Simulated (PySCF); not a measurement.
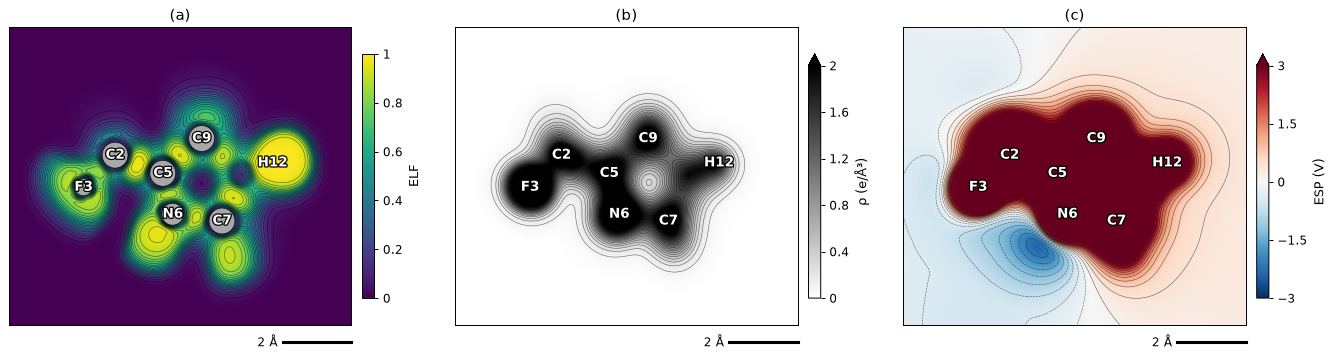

Figure. C5H6F3N (SMILES FC(F)(F)C1=NCCC1). (a) electron localisation function; (b) total electron density; (c) electrostatic potential on the plane of atoms F3, C2 and C5. Grey discs cover the atomic cores in the ELF map.

Geometry: GFN2-xTB, MD frame at 250 fs, 200 K.

All numbers below come from PySCF 2.14.0, PBE0/pcSseg-1, SCF density, gas phase, non-relativistic.

```yaml
atoms:
  - { symbol: F, position_ang: [2.6231, 1.0818, 0.5463] }
  - { symbol: C, position_ang: [2.1306, 0.2656, -0.3423] }
  - { symbol: F, position_ang: [2.5397, 0.6869, -1.5155] }
  - { symbol: F, position_ang: [2.6686, -0.9836, -0.0707] }
  - { symbol: C, position_ang: [0.6510, 0.1620, -0.2223] }
  - { symbol: N, position_ang: [-0.1386, 0.5504, -1.0823] }
  - { symbol: C, position_ang: [-1.5127, 0.3157, -0.6709] }
  - { symbol: C, position_ang: [-1.4083, -0.5820, 0.5814] }
  - { symbol: C, position_ang: [0.0981, -0.4719, 1.0519] }
  - { symbol: H, position_ang: [-1.9104, 1.2994, -0.4886] }
  - { symbol: H, position_ang: [-2.0541, -0.0832, -1.5185] }
  - { symbol: H, position_ang: [-2.0682, -0.3411, 1.3949] }
  - { symbol: H, position_ang: [-1.5308, -1.6078, 0.2435] }
  - { symbol: H, position_ang: [0.1580, 0.2591, 1.8794] }
  - { symbol: H, position_ang: [0.6137, -1.3803, 1.2851] }
```

Read the bonding off the picture.

Answer.
- Atoms in the plane: C, F, N and H.
- C–N (1.23 Å): the density is about 3 e/Å³ at the midpoint; the ELF peaks at about 0.90 between the atoms; a multiple bond.
- C–F (1.31 Å): ρ is about 2.6 e/Å³ halfway; the ELF peaks at about 0.85 between the atoms: a polar covalent bond.
- C–C (1.49 Å): the density is about 1.9 e/Å³ at the midpoint; the ELF peaks at about 1 between the atoms, as expected for localised, covalent bonding.
- C–C (1.53 Å): ρ at the midpoint is about 1.6 e/Å³; the ELF peaks at about 0.95 between the atoms, as expected for localised, covalent bonding.
- The ELF also peaks beside N6 and F3, away from the bonds: lone-pair regions.
- Outside the dense part of the molecule the potential is most negative (−2.4 V) near N6.

Time and hardware: the PBE0/pcSseg-1 NMR shielding run behind this (15 atoms in its input) took 98 s on one thread (processor not recorded).
